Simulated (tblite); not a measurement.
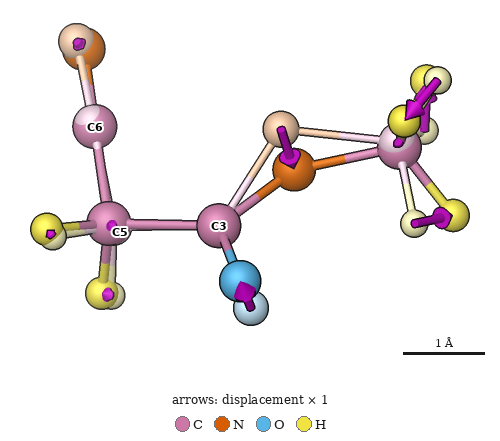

A relaxation of C$_{4}$H$_{5}$N$_{2}$O (multiplicity 2). The starting structure is drawn faded, the final one solid; purple arrows show the displacements, at their true length. The two geometries are superimposed by the best rigid fit.

The picture is a ball-and-stick view, seen at a tilt.

Method: GFN2-xTB geometry optimisation, gas phase (tblite). 

> What happened in the run?

An H atom moves most after the best rigid fit: 0.79 Å. Largest moves by element: H 0.79 Å, N 0.73 Å, O 0.55 Å, C 0.11 Å. Among the contacts that change: C–N 1.422 → 1.307 Å, C–N 1.461 → 1.397 Å, C–H 1.125 → 1.093 Å, C–C 1.457 → 1.438 Å. Bond angles that change, for instance: C–N–C 116.4° → 130.6°, N–C–H 106.1° → 111.6°, C–C–H 103.7° → 109.0°. Among other motions, groups turn about C–N by about 95°, C–N by about 40°, C–C by about 30°. Over 91 geometry steps the energy falls by 11.2 kcal/mol.

Time and hardware: the GFN2-xTB geometry optimisation behind this (12 atoms in its input) needed 0.45 s on one thread of Arm Neoverse V1, with a peak memory of 0.17 GiB. The host was shared, so the time is rough.
